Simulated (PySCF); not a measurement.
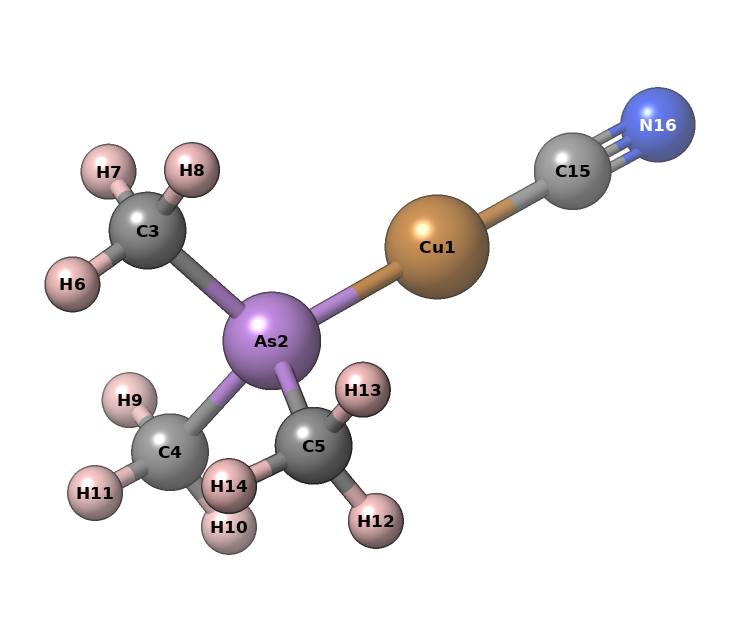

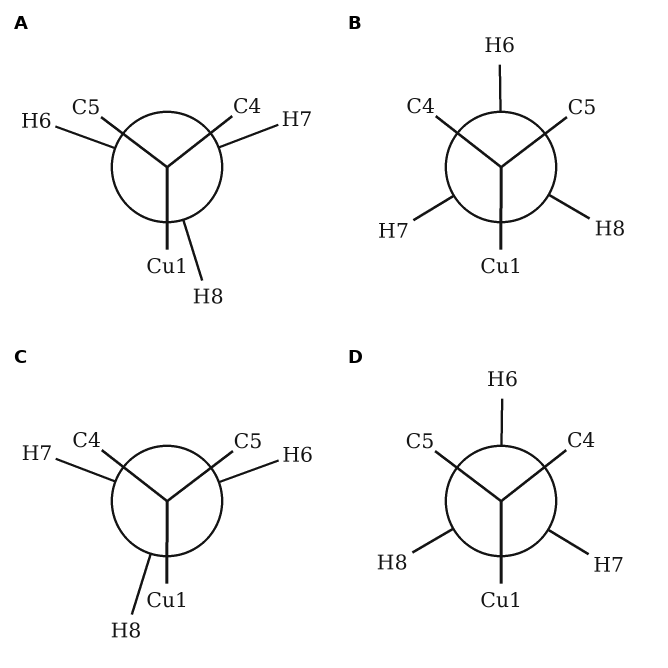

Depth is shown by fading: the farther an atom, the more it takes the colour of the background. Bonds that would overlap in a projection are set slightly apart. Charge 0, singlet. The computed structure is the end point of a PBE0-D3(BJ)/def2-SVP optimisation. No frequency run is at hand to confirm it as a minimum.

Question: Which Newman projection shows the view along As2–C3, with As2 in front?

Answer: B. The torsion angle Cu1–As2–C3–H6 is 179°, antiperiplanar (anti).

The PBE0-D3(BJ)/def2-SVP geometry optimisation behind this (16 atoms in its input) took 2.3 min on one thread of Arm Neoverse V2, with a peak memory of 0.78 GiB. The host was shared with other jobs, which can slow a run.
